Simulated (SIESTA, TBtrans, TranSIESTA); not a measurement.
# Transport through 7 atomic layers of GaSb(001), Sb-terminated, between W(100) leads (relaxed at zero bias, lead layers held), part 4 of 4

Which level of theory is enough for the transmission of 7 atomic layers of GaSb(001), Sb-terminated, between W(100) leads (relaxed at zero bias, lead layers held)? The current runs along the third cell vector; the first and last atoms are layers of the leads.

SIESTA 5.4.2, TranSIESTA 5.4.2 and TBtrans 5.4.2; PBE, numerical atomic orbitals (DZP), PseudoDojo norm-conserving files converted to PSML; other levels are named step by step (the session's first sound run).

So far, conductance (G₀): step 6 (T(E) at 0 V) 0.260; step 8 (case basis SZP, periodic cell) 0.264; step 10 (LDA PseudoDojo norm-conserving, case functional LDA, periodic …) 0.258.

**12. T(E) at 0 V (run 4)**

This step: PBE, numerical atomic orbitals (DZP), PseudoDojo norm-conserving files converted to PSML; Hamiltonian of the periodic cell between leads' self-energies (TBtrans 5.4.2).

TBT.fdf reads:

```
TS.Voltage 0 eV
TBT.HS DEV.TSHS
%block TBT.k
  24 0 0 0.0
  0 24 0 0.0
  0 0 1 0.0
%endblock TBT.k
%block TBT.Contour.line
  from -0.62 eV to 0.62 eV
  delta 0.04 eV
  method mid-rule
%endblock TBT.Contour.line
TBT.T.Bulk true
TBT.DOS.Gf true
TBT.T.Eig 0
TBT.Elecs.Eta 0.0001 eV
%include DEV.fdf
```

The run is started by

```sh
$ OMP_NUM_THREADS=1 mpirun -n 4 tbtrans TBT.fdf > dense.tbt0.out
```

The program printed:

```text
[set-up: chosen lines alone; mixer, timer, moment and ruler lines and repeats of a warning are left out throughout]
                           *  WELCOME TO TBtrans  *
reinit: Reading from file TBT.fdf
reinit: System Label: DEV
tbt: Number of transport k-points = 290
tbt: Electronic temperature (reference)             =  300.0000 K
tbt: No applied bias
tbt:           >> Electrodes <<
tbt: >> Left
tbt:   Chemical shift                               =    0.000000 eV
tbt:   Electronic temperature                       =  300.000000 K
[...]
tbt:   Electronic temperature                       =  300.000000 K
tbt:   Electrode self-energy imaginary Eta          =  0.1000E-03 eV
ts:              >> TBtrans contour <<
 Left principal cell is perfect!
 Right principal cell is perfect!
Region (17): [A]-device
  [ 9 -- 25 ]
  [ 1 -- 8 ]
  [ 9 -- 14 ]
  [ 26 -- 33 ]
  [ 19 -- 25 ]
Region (3): [TRI] device region
tbt: [memory] sum of electrode and sparse: 20.303 MB
tbt: Estimated file size of DEV.TBT.nc: 21.381 MB
[...]
Currents (ensure entire Fermi function window):
Left -> Right, V [V] / I [A]:  0.00000     V /  0.00000     A
Left -> Right, V [V] / P [W]:  0.00000     V /  0.00000     W
```

Wall time 15 min (4 MPI ranks of Arm Neoverse V1, shared host); peak memory 0.26 GiB.

One spin. Table of transmission by energy, zero at the Fermi level:

| energy (eV) | transmission |
| --- | --- |
| -0.600 | 0.126 |
| -0.520 | 0.147 |
| -0.440 | 0.196 |
| -0.400 | 0.184 |
| -0.320 | 0.210 |
| -0.240 | 0.206 |
| -0.120 | 0.247 |
| -0.040 | 0.236 |
| 0.000 | 0.218 |
| 0.040 | 0.222 |
| 0.120 | 0.230 |
| 0.200 | 0.267 |
| 0.240 | 0.254 |
| 0.320 | 0.232 |
| 0.400 | 0.233 |
| 0.520 | 0.232 |
| 0.560 | 0.253 |
| 0.600 | 0.223 |

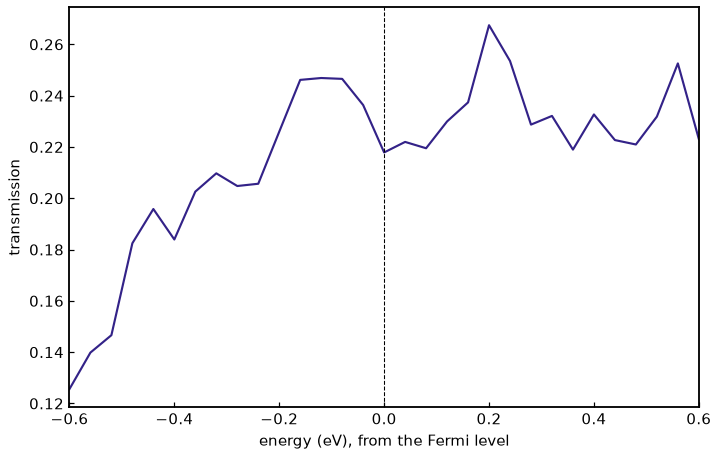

Transmission against energy.

The conductance is 0.226 G0, 13 % under that of the case periodic cell. The layers next to the electrodes carry up to 12 times the density of states of their neighbours, as a mean over the energy window, which a clean join to the bulk electrodes would not give, so these densities of states aren't the junction's own. In two junctions of this kind that were run again with their own Hamiltonian in the electrode layers, the excess vanished and the conductance moved by 4 and 5 % (one of them with a smaller broadening too); single k-points can move more. Per area that is a resistance of 0.0115 Ω µm², or 10.5 fΩ m² once the contact resistance of the lead's 2.403 channels (thermal mean) is taken off.

**13. Levels compared**

This step: transmission of one junction over levels of basis, functional and code, with cost (SIESTA post-processed).

The levels are set side by side. They share one geometry, unless a row names other leads, so they differ by the settings that each row names.

Times from shared hosts; unsound rungs are left out. Ladder, by row:

| level | program | T at E_F, sum over listed spins | conductance (G0) | r.m.s. of T(E) from the first row | core-minutes, all zero-bias steps |
| --- | --- | --- | --- | --- | --- |
| periodic cell | TBtrans | 0.2454 | 0.2595 | 0 | 43.71 |
| basis SZP, periodic cell | TBtrans | 0.2465 | 0.2642 | 0.02878 | 16.78 |
| functional LDA, periodic cell | TBtrans | 0.2389 | 0.2583 | 0.01869 | 40.77 |
| periodic cell, transverse k mesh 24×24 | TBtrans | 0.2179 | 0.2261 | 0.02792 | 85.98 |

1e-10 stands for smaller values and for energies where a level's lead has no channel. The transmission by energy, zero at the Fermi level:

| energy (eV) | periodic cell | basis SZP, periodic cell | functional LDA, periodic cell | periodic cell, transverse k mesh … |
| --- | --- | --- | --- | --- |
| -0.600 | 0.0938 | 0.0779 | 0.119 | 0.126 |
| -0.480 | 0.225 | 0.234 | 0.231 | 0.182 |
| -0.400 | 0.206 | 0.168 | 0.170 | 0.184 |
| -0.200 | 0.272 | 0.231 | 0.256 | 0.226 |
| -0.040 | 0.288 | 0.305 | 0.285 | 0.236 |
| 0.000 | 0.245 | 0.246 | 0.239 | 0.218 |
| 0.200 | 0.257 | 0.224 | 0.272 | 0.267 |
| 0.240 | 0.266 | 0.206 | 0.256 | 0.254 |
| 0.400 | 0.191 | 0.164 | 0.194 | 0.233 |
| 0.560 | 0.270 | 0.265 | 0.278 | 0.253 |
| 0.600 | 0.223 | 0.239 | 0.220 | 0.223 |

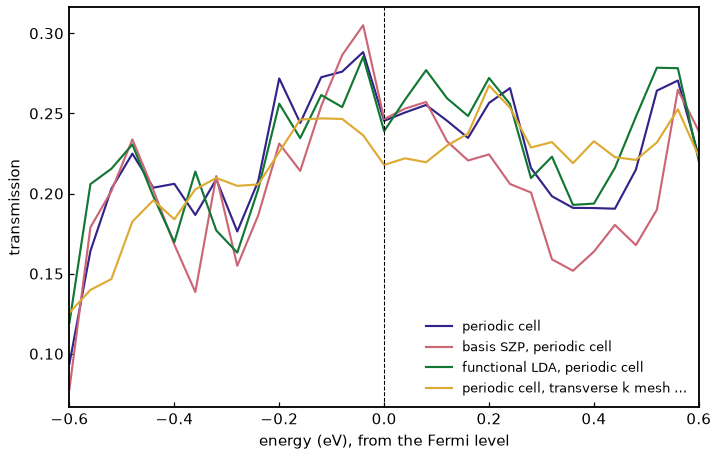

Transmission against energy.

**14. Outcome**

```
conductance, periodic cell                                                           : 0.260 G₀
conductance, basis SZP, periodic cell                                                : 0.264 G₀
conductance, functional LDA, periodic cell                                           : 0.258 G₀
conductance, periodic cell, transverse k mesh 24×24                                  : 0.226 G₀
largest force component left on a free atom in the relaxation shown, at its settings : 0.0715 eV/Å
```

In words: The conductance is 0.260 G0 by periodic cell and spans 0.226 (periodic cell, transverse k mesh 24×24) to 0.264 G0 (basis SZP, periodic cell) over the 4 levels of the ladder counted here; side tests aren't counted. So the choice matters moderately. In the case periodic cell the junction passes 10 % of what the lead's channels allow. Among rungs that give a conductance the cost spans 17 to 86 core-minutes on shared hosts, where costs within about 30 % count as alike and the number of cycles enters too; among the ladder's rungs the cheapest within 10 % of the conductance by periodic cell is basis SZP, periodic cell, a match at the Fermi level that need not hold over the whole curve. In the case basis SZP, periodic cell T(E) doesn't run one way near the Fermi level; it lies from 0.25 to 0.31 within 0.08 eV. T(E) is not on one transverse mesh throughout (12×12 and 24×24), so differences between cases hold the meshes' errors too. The join to the bulk electrodes is poor in 3 of the transmission runs shown, as the density of states beside them shows, so differences of a few per cent between cases aren't significant. The barrier is strained to the lead's lattice, with one termination and registry; semilocal functionals give it too small a gap. Spin-orbit coupling is left out. Of the session's 16 records, 4 are not shown: repeated electrode runs and relaxations, cycles of the same form as earlier ones, some side tests of settings, or summaries that rest on unsound runs.

[Logs are printed without paths, hosts, clocks, repeated set-up lines and the standing remarks that a program may print on its own settings, such as how far it seeks lower states.]

[Hosts, paths, dates, database ids (printed as entryN), source tags and the programs' standing remarks are cut or masked in the printed files.]

[The hand estimate by Mott's formula is printed only where it lies within 25 % of the full integral.]
